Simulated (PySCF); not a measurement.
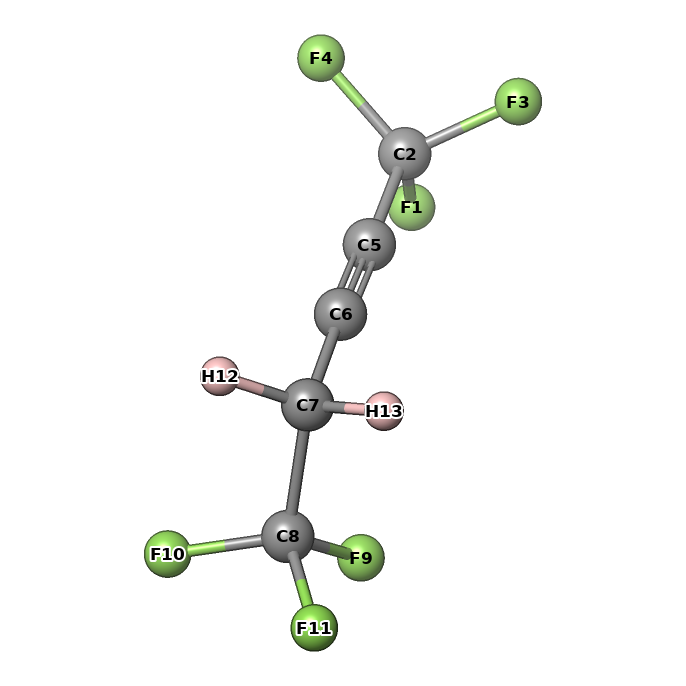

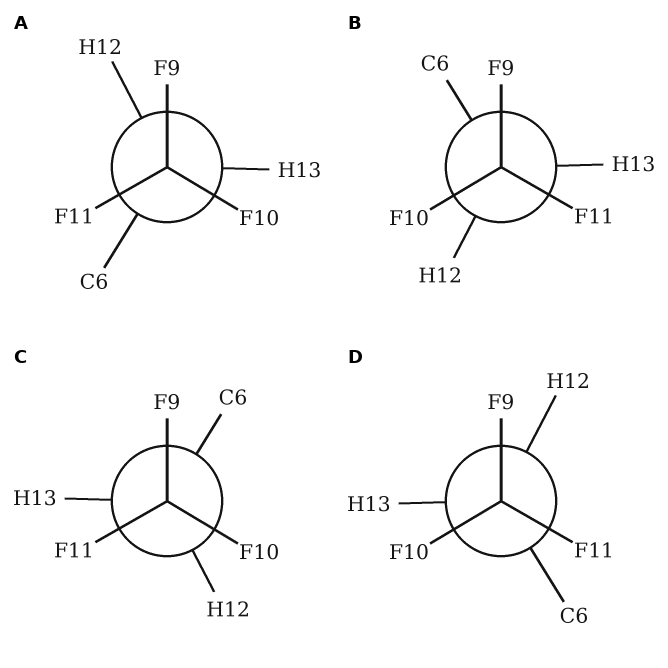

Depth is shown by fading: the farther an atom, the more it takes the colour of the background. Bonds that would overlap in a projection are set slightly apart. Geometry: an image of a reaction path computed with GFN2-xTB, not a minimum.

**Which Newman projection shows the view along C8–C7, with C8 in front?**

C. The torsion angle F9–C8–C7–C6 is 32°, synclinal (gauche).

Run time: the PBE0/pcSseg-1 NMR shielding run behind this (13 atoms in its input) took 22 s on one thread of Arm Neoverse V2, with a peak memory of 0.87 GiB. The host was shared with other jobs.
